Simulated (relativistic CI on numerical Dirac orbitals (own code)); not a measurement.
Run report: Pd²⁺, relativistic CI calculation

System: Pd²⁺.
Method: Dirac-Coulomb-Breit CI, KLI orbitals optimised for each configuration, model QED (radiative potential, 1s self-energy scaled to tabulated hydrogen-like ionisation energies), valence Slater integrals scaled by 0.9, multiplet model of photoemission in the sudden approximation in a parametric crystal field (relativistic CI on numerical Dirac orbitals, in-house).

The input:
```
atom Pd  Z=46  charge=2  electrons=44
nucleus A=106  rms_radius_fm=4.5318
hamiltonian dirac-coulomb  breit=on  qed=on  c_scale=1
orbitals kli  potential=per-configuration
slater_scale 0.9
correlation none
mixing on
configurations
  [Kr] 4d8
  [Kr] 4d7
end
photoemission 4d valence T=300 lorentz=0.3 gauss=0.5
crystal_field Td 10Dq=-5800
```

Hardware: 1 CPU thread, shared host.

The program writes its results to a structured record and prints no log; tables and figures of this report are taken from that record.

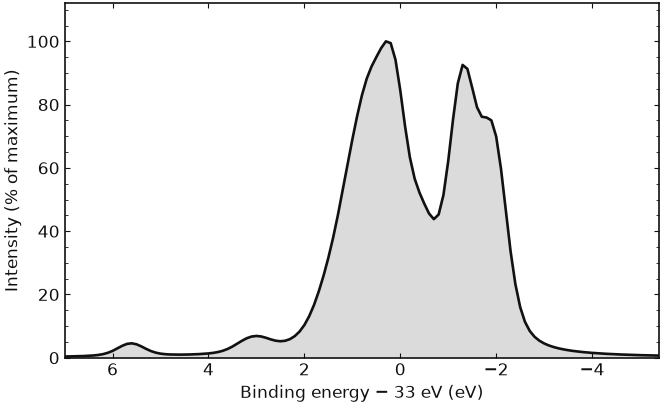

4d valence photoemission of Pd²⁺ (palladium, Z = 46), [Kr] 4d⁸, in a field of Td symmetry with 10Dq = −5,800 cm⁻¹. Multiplet model: relativistic Dirac–Coulomb–Breit theory, one configuration a step, Slater integrals scaled by 0.9, 300 K, Voigt broadening (Lorentzian 0.3 eV, Gaussian 0.5 eV full widths), computed with a radial Dirac CI code. The main maxima lie at 31.7 eV (93) and 33.3 eV (100), heights in % of the largest; the centroid is at 32.8 eV. The ground state has S = 1.00.

Results in brief:

- outcome: converged

Notes:

To bear in mind: free-ion energies without screening by ligands, so binding energies differ from solids by tens of eV.
